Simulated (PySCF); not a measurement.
# C₄H₈BPSSi: a tour of settings, part 2 of 2

PySCF 2.14.0. Atoms count from 0.

### Step 5. J couplings: KT3/cc-pVDZ

The job: settings as JSON, then the geometry in Å.

```
{"job": {"kind": "j", "xc": "KT3", "basis": "cc-pVDZ"}, "charge": 0, "multiplicity": 1}
Si    -2.599846     0.310094    -0.406066
P     -1.919715    -0.770378     1.419884
B     -0.258756    -1.498717     1.026326
C      0.880050    -0.586652     0.579407
C      0.907345     0.785965     0.470915
C      2.131536     1.311203     0.029775
C      3.052641     0.336332    -0.212889
S      2.438219    -1.227903     0.110870
H     -2.685793     1.724988    -0.039633
H     -3.918067    -0.209874    -0.765036
H     -1.692195     0.166721    -1.548505
H     -2.712316    -1.895642     1.331772
H     -0.065125    -2.639744     1.210136
H      0.051450     1.391682     0.720684
H      2.323358     2.360686    -0.107807
H      4.059614     0.450182    -0.563760
```

Method: KT3/cc-pVDZ indirect spin-spin coupling, non-relativistic, gas phase.

Output:

```text
coarse grid: 15264 points
cycle   1  E = -1221.8003911995  dE =  9.569e-01  |g| = 4.455e-01  |ddm| = 8.327e+00
cycle   2  E = -1221.6516031959  dE =  1.488e-01  |g| = 8.153e-01  |ddm| = 2.706e+00
cycle   3  E = -1221.8546519602  dE = -2.030e-01  |g| = 1.957e-01  |ddm| = 1.645e+00
cycle   4  E = -1221.8657763087  dE = -1.112e-02  |g| = 6.707e-02  |ddm| = 4.160e-01
cycle   5  E = -1221.8668824250  dE = -1.106e-03  |g| = 2.923e-02  |ddm| = 1.555e-01
cycle   6  E = -1221.8671181071  dE = -2.357e-04  |g| = 1.398e-02  |ddm| = 7.215e-02
cycle   7  E = -1221.8671792511  dE = -6.114e-05  |g| = 3.715e-03  |ddm| = 2.638e-02
cycle   8  E = -1221.8671833249  dE = -4.074e-06  |g| = 7.107e-04  |ddm| = 7.445e-03
final grid: 134616 points
cycle   9  E = -1221.9212440901  dE = -6.734e-05  |g| = 4.409e-03  |ddm| = 9.656e-02
cycle  10  E = -1221.9212320826  dE =  1.201e-05  |g| = 7.258e-03  |ddm| = 2.641e-02
cycle  11  E = -1221.9212488951  dE = -1.681e-05  |g| = 2.083e-03  |ddm| = 1.706e-02
cycle  12  E = -1221.9212502622  dE = -1.367e-06  |g| = 5.554e-04  |ddm| = 4.133e-03
cycle  13  E = -1221.9212503566  dE = -9.443e-08  |g| = 1.620e-04  |ddm| = 1.196e-03
cycle  14  E = -1221.9212503636  dE = -6.943e-09  |g| = 8.640e-05  |ddm| = 4.161e-04
cycle  15  E = -1221.9212503658  dE = -2.231e-09  |g| = 2.390e-05  |ddm| = 1.667e-04
cycle  16  E = -1221.9212503660  dE = -1.933e-10  |g| = 6.440e-06  |ddm| = 5.275e-05
converged SCF energy = -1221.9212503660

Indirect spin-spin couplings (Hz)
  i      j    bonds     total        FC       PSO       DSO        SD
  0 Si   1 P    1     21.568    22.312     4.666    -0.072    -5.338
  0 Si   2 B    2      0.186     0.101     0.013    -0.000     0.072
  0 Si   3 C    3     -0.281    -0.302     0.013    -0.026     0.033
  0 Si   4 C    4     -1.048    -1.074     0.073    -0.037    -0.010
  0 Si   5 C    5      0.571     0.569    -0.009     0.006     0.005
  0 Si   6 C    5     -1.013    -1.003    -0.021     0.020    -0.009
  0 Si   7 S    4      0.228     0.215     0.013     0.005    -0.005
  0 Si   8 H    1   -192.307  -192.399     0.698    -0.216    -0.389
  0 Si   9 H    1   -192.905  -192.998     0.692    -0.201    -0.398
  0 Si  10 H    1   -198.509  -198.560     0.695    -0.229    -0.415
  0 Si  11 H    2      3.392     3.174     0.156     0.085    -0.023
  0 Si  12 H    3     -3.217    -3.255    -0.072     0.150    -0.040
  0 Si  13 H    5      0.587     0.682     0.110    -0.256     0.050
  0 Si  15 H    6      0.624     0.570    -0.084     0.122     0.017
  1 P    2 B    1     54.575    65.971   -12.099     0.248     0.455
  1 P    3 C    2      5.274     5.392     0.076     0.080    -0.275
  1 P    4 C    3     11.739    11.013     0.127     0.063     0.535
  1 P    5 C    4     -2.609    -2.474     0.042    -0.047    -0.130
  1 P    6 C    4      5.400     4.979     0.077    -0.069     0.412
  1 P    7 S    3      6.044     4.231     1.279    -0.015     0.549
  1 P    8 H    2     46.026    46.052     0.095    -0.200     0.079
  1 P    9 H    2     -1.616    -1.306     0.071    -0.255    -0.125
  1 P   10 H    2     -3.136    -2.808     0.092    -0.322    -0.099
  1 P   11 H    1    207.584   200.901     5.793     0.605     0.286
  1 P   12 H    2     -5.941    -2.988    -2.596    -0.131    -0.226
  1 P   13 H    4     -2.678    -3.223     0.190     0.480    -0.125
  1 P   14 H    5      0.225     0.233     0.264    -0.233    -0.039
  1 P   15 H    5      0.551     0.773     0.157    -0.348    -0.031
  2 B    3 C    1     71.000    72.545    -2.108     0.343     0.220
  2 B    4 C    2      5.403     4.800     0.325     0.014     0.264
  2 B    5 C    3      4.439     4.263     0.194    -0.075     0.057
  2 B    6 C    3      2.453     1.975     0.258    -0.089     0.310
  2 B    7 S    2      4.899     4.624     0.209     0.005     0.062
  2 B    8 H    3      0.397     0.699    -0.008    -0.276    -0.017
  2 B    9 H    3      1.605     1.829     0.080    -0.301    -0.003
  2 B   10 H    3      3.648     3.531    -0.084     0.205    -0.004
  2 B   11 H    2     -2.181    -1.519    -0.570    -0.074    -0.018
  2 B   12 H    1    123.585   123.480    -1.477     0.987     0.595
  2 B   13 H    3      2.228     2.211    -0.069     0.094    -0.007
  2 B   15 H    4      0.519     0.666     0.288    -0.441     0.006
  3 C    4 C    1     63.928    69.644    -6.019     0.303         -
  3 C    5 C    2      0.636     0.795    -0.185     0.026         -
  3 C    6 C    2      2.281     3.249    -0.998     0.030         -
  3 C    7 S    1    -13.187    -8.787    -4.454     0.055         -
  3 C    8 H    4      0.185     0.210    -0.015    -0.009         -
  3 C    9 H    4     -0.320    -0.181     0.040    -0.179         -
  3 C   11 H    3      7.003     7.203     0.026    -0.226         -
  3 C   12 H    2      0.593     0.923    -0.455     0.125         -
  3 C   13 H    2      9.633    10.702    -0.924    -0.145         -
  3 C   14 H    3      6.347     6.590     0.217    -0.460         -
  3 C   15 H    3      2.223     2.711     0.022    -0.509         -
  4 C    5 C    1     73.090    77.575    -4.752     0.266         -
  4 C    6 C    2      1.553     1.623    -0.092     0.021         -
  4 C    7 S    2      0.490     0.982    -0.492    -0.000         -
  4 C    8 H    5      0.745     0.665    -0.111     0.192         -
  4 C    9 H    5      0.644     0.825     0.020    -0.201         -
  4 C   10 H    5      0.387     0.183    -0.110     0.314         -
  4 C   12 H    3      4.855     4.903     0.224    -0.271         -
  4 C   13 H    1    157.791   156.764    -0.088     1.115         -
  4 C   14 H    2      3.241     4.188    -0.635    -0.312         -
  4 C   15 H    3      7.307     7.659     0.167    -0.519         -
  5 C    6 C    1     71.949    77.698    -6.007     0.258         -
  5 C    7 S    2     -0.480    -0.028    -0.446    -0.005         -
  5 C    9 H    6     -0.250    -0.132     0.069    -0.186         -
  5 C   10 H    6      0.171     0.078     0.005     0.088         -
  5 C   11 H    5     -0.342    -0.190     0.110    -0.261         -
  5 C   12 H    4      0.708     0.828     0.156    -0.276         -
  5 C   13 H    2      4.512     5.405    -0.627    -0.265         -
  5 C   14 H    1    158.004   156.911     0.136     0.958         -
  5 C   15 H    2      2.947     4.072    -0.700    -0.424         -
  6 C    7 S    1    -12.429    -6.784    -5.691     0.046         -
  6 C    9 H    6      0.177     0.291     0.069    -0.183         -
  6 C   12 H    4     -0.510    -0.393     0.177    -0.294         -
  6 C   13 H    3      8.831     9.094     0.216    -0.479         -
  6 C   14 H    2      6.488     7.628    -0.779    -0.361         -
  6 C   15 H    1    171.184   170.460    -0.273     0.997         -
  7 S   11 H    4      0.215     0.196     0.068    -0.050         -
  7 S   12 H    3      1.973     1.890     0.051     0.032         -
  7 S   13 H    3      1.824     2.025    -0.068    -0.134         -
  7 S   14 H    3      1.631     1.858    -0.080    -0.147         -
  7 S   15 H    2      6.777     7.971    -1.111    -0.083         -
  8 H    9 H    2     -2.331    -0.776     0.569    -2.124         -
  8 H   10 H    2      1.940     3.333     0.479    -1.871         -
  8 H   11 H    3      6.537     7.945     0.478    -1.886         -
  8 H   12 H    4     -0.156     0.591     0.451    -1.197         -
  8 H   13 H    6      1.022     0.065    -1.044     2.000         -
  9 H   10 H    2     -1.192     0.262     0.512    -1.967         -
  9 H   11 H    3      5.850     5.305    -0.142     0.687         -
  9 H   13 H    6     -0.789     0.127     0.061    -0.976         -
  9 H   14 H    7     -0.381     0.043     0.283    -0.707         -
  9 H   15 H    7     -0.575    -0.179     0.340    -0.736         -
 10 H   11 H    3     -1.048    -0.218     0.294    -1.124         -
 10 H   12 H    4     -0.389    -0.310     0.226    -0.305         -
 10 H   13 H    6      0.922     0.313    -0.496     1.105         -
 11 H   12 H    3      7.177     6.783    -0.141     0.535         -
 11 H   13 H    5     -1.117    -0.026     0.321    -1.411         -
 11 H   14 H    6     -0.485     0.045     0.476    -1.006         -
 12 H   13 H    4     -0.401     0.018     0.704    -1.123         -
 12 H   14 H    5      0.153     0.604     0.751    -1.202         -
 13 H   14 H    3      2.091     2.152     0.419    -0.480         -
 14 H   15 H    3      2.829     3.111     0.570    -0.852         -
```

Wall time 3.2 min (1 thread of Intel Xeon at 2.50GHz, shared host); peak memory 0.69 GiB.

The basis is not made for couplings: without tight functions at the nuclei these values are rough.

Couplings of 1 Hz or more, nine at most for each number of bonds, with means over like pairs (isotopes 11B, 13C, 1H, 31P, 33S, 29Si):

```
   pair  bonds  J (Hz)  Fermi contact (Hz)  dihedral (°)
 P1–H11      1   207.6               200.9             –
 Si0–H8      1  -194.6              -194.7             –
 C6–H15      1   171.2               170.5             –
 C5–H14      1   158.0               156.9             –
 C4–H13      1   157.8               156.8             –
 B2–H12      1   123.6               123.5             –
  C4–C5      1    73.1                77.6             –
  C5–C6      1    71.9                77.7             –
  B2–C3      1    71.0                72.5             –
  P1–H8      2    13.8                14.0             –
 C3–H13      2     9.6                10.7             –
 S7–H15      2     6.8                 8.0             –
 C6–H14      2     6.5                 7.6             –
 P1–H12      2    -5.9                -3.0             –
  B2–C4      2     5.4                 4.8             –
  P1–C3      2     5.3                 5.4             –
  B2–S7      2     4.9                 4.6             –
 C5–H13      2     4.5                 5.4             –
  P1–C4      3    11.7                11.0             4
 C6–H13      3     8.8                 9.1           180
 C4–H15      3     7.3                 7.7           179
H11–H12      3     7.2                 6.8           -24
 C3–H11      3     7.0                 7.2           161
 C3–H14      3     6.3                 6.6          -180
  P1–S7      3     6.0                 4.2          -177
 C4–H12      3     4.9                 4.9          -171
  B2–C5      3     4.4                 4.3           180
  P1–C6      4     5.4                 5.0             –
 P1–H13      4    -2.7                -3.2             –
  P1–C5      4    -2.6                -2.5             –
 Si0–C4      4    -1.0                -1.1             –
```

The spin-dipole term was solved for some atoms only; pairs without it lack that part.

The response was solved for the nuclei of B, C, H, P, Si alone, so couplings that need other nuclei can be missing.

Quadrupole couplings from the field gradients of the same density:

```
atom  isotope  eQq/h (MHz)     η
  S7      33S        -22.2  0.51
  B2      11B        3.525  0.21
```

Shifts (PBE0/cc-pVDZ, unscaled) and these couplings together give the proton spectrum at 300 MHz below. Couplings to quadrupolar nuclei are left out.

1H NMR δ 8.16 (br, 1H), 7.90 (d, J = 2.8 Hz, 1H), 7.78 (ddd, J = 2.7, 2.1, 1.1 Hz, 1H), 7.28 (dd, J = 2.8, 2.1 Hz, 1H), 4.26 (dd, J = 13.8, 3.8 Hz, 3H), 2.27 (m, 1H).

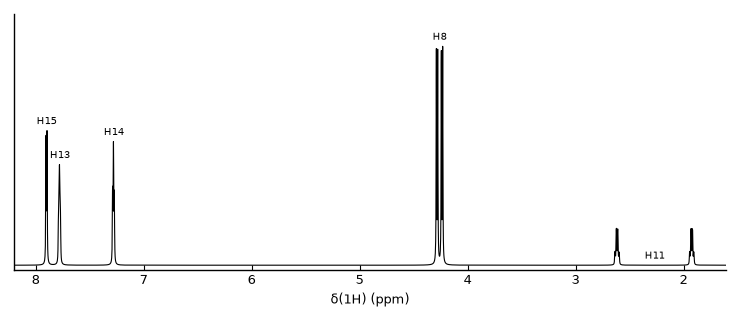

Simulated proton spectrum at 300 MHz, by exact diagonalisation of each spin system; lines 1.2 Hz wide, exchangeable protons uncoupled, protons on B, Al or Ga left out.

### Step 6. NMR shieldings: B3LPY/SBKJC-VDZ

The job: settings as JSON, then the geometry in Å.

```
{"job": {"kind": "nmr", "xc": "B3LPY", "basis": "SBKJC-VDZ", "pop": true, "scf": {"aux": "sto-3g", "max_cycle": 90}}, "charge": 0, "multiplicity": 1}
Si    -1.375319     0.164040    -0.214809
P     -1.015529    -0.407530     0.751119
B     -0.136882    -0.792821     0.542926
C      0.465546    -0.310339     0.306506
C      0.479986     0.415775     0.249114
C      1.127583     0.693626     0.015751
C      1.614847     0.177920    -0.112618
S      1.289818    -0.649561     0.058650
H     -1.420784     0.912519    -0.020966
H     -2.072657    -0.111023    -0.404704
H     -0.895171     0.088195    -0.819159
H     -1.434815    -1.002795     0.704507
H     -0.034451    -1.396425     0.640162
H      0.027217     0.736200     0.381242
H      1.229056     1.248803    -0.057030
H      2.147536     0.238146    -0.298229
```

Level: B3LPY/SBKJC-VDZ.

Output:

```text
KeyError: "LibXCFunctional: name 'B3LPY' not found."
```

Run time: 1.2 s. Hardware: 1 thread of Intel Xeon at 2.50GHz, shared host.

Diagnosis: No functional is called B3LPY: the name is misspelt. The remedy is to type the name correctly.

### Step 7. Side by side: NMR shifts

Shifts (ppm) of some atoms, chosen among heavy atoms and hydrogens apart, with basis size and wall time:

```
               run     C6     C4     C5   H15   H11    Si0    P1  functions     time
      PBE0/cc-pVDZ  143.7  138.3  125.9  7.90  2.27  -68.7  54.4        164  2.3 min
CAM-B3LYP/def2-SVP  145.2  137.8  124.2  7.66  1.99  -76.6  47.7        164  2.3 min
```

### Step 8. Summary of results

This closing draws on all 2 parts.

| quantity | value |
| --- | --- |
| lowest singlet (X3LYP/def2-SVP) | 3.98 eV (312 nm), f = 0.225 |
| 13C shifts against TMS (PBE0/cc-pVDZ) | 151.9, 143.7, 138.3, 125.9 ppm |
| 1H shifts against TMS (PBE0/cc-pVDZ, means over atoms taken as alike) | 8.16, 7.90, 7.78, 7.28, 4.26, 2.27 ppm |
| 29Si shifts against TMS (PBE0/cc-pVDZ) | -68.7 ppm |
| 31P shifts against PH3 (PBE0/cc-pVDZ) | 54.4 ppm |
| 11B shifts against BF3·OEt2 (PBE0/cc-pVDZ) | 67.3 ppm |
| shieldings of S (PBE0/cc-pVDZ) | S7 307.5 ppm |
| largest coupling of the table (KT3/cc-pVDZ) | 1J(P,H) P1–H11, 207.6 Hz |
| range of the shift of Si0 | -76.6 to -68.7 ppm |
| property runs in this session | 5, of which 1 failed and 0 gave unsound results |

Single values in the summary come from the first run of each kind that ended normally (X3LYP/def2-SVP; PBE0/cc-pVDZ; KT3/cc-pVDZ), which need not be the best level. The lowest singlet, at 3.98 eV, is HOMO→LUMO 0.95 and is bright. At PBE0/cc-pVDZ: The widest tensor belongs to S7: span 261 ppm, with a paramagnetic part of -752 ppm. NICS(1)zz of -27 ppm above the planar ring from C3 marks a diatropic (aromatic) ring current. In the run at KT3/cc-pVDZ, the largest coupling of the table is P1–H11, 207.6 Hz, of which the Fermi-contact term gives 200.9 Hz. Couplings across rotatable bonds belong to this one conformer; where others are populated, the observed values are averages. Among the atoms with a shift in every run: Across the 2 runs the shift of Si0 moves most, between -76.6 (CAM-B3LYP/def2-SVP) and -68.7 ppm (PBE0/cc-pVDZ). Couplings from bases without tight functions are rough.
